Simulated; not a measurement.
# N on W(110): the work function

The potential energy of an electron, averaged over planes parallel to the surface, for a clean slab of W(110) and one with N on its upper face (PBE). Zero is each slab's Fermi level.

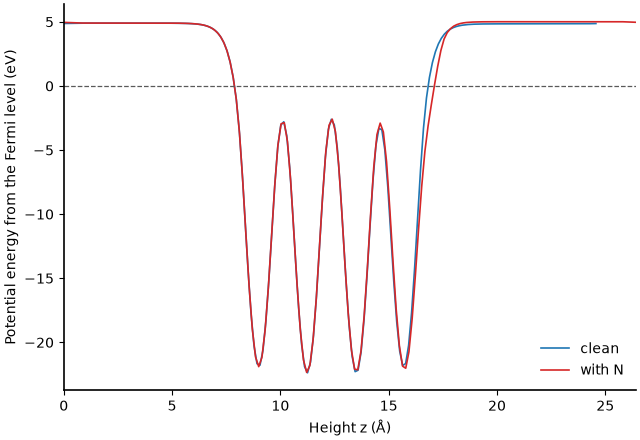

There is one N atom to 28.2 Å² of surface. N raises the work function of the covered face from 4.84 to 5.01 eV; the bare lower face of the same slab stays at 4.90 eV. A rise means that the layer carries a dipole with its negative end outwards, of 0.03 e Å for each adsorbate. The slopes at the cell's edges are the counter-step of the dipole correction.

Unless a measurement is named, the values are calculated.

Run times and hardware (PBE, cutoff 420 eV), all on 4 threads of Intel Xeon Platinum 8259CL at 2.50GHz (Skylake/Cascade Lake), shared host:

| run | formula | atoms | k-mesh | wall time |
| --- | --- | --- | --- | --- |
| relaxation of atoms | W | 4 | 12×12×1 | 28 s |
| relaxation of atoms and DOS | W16N | 17 | 6×6×1 | 5.4 min |
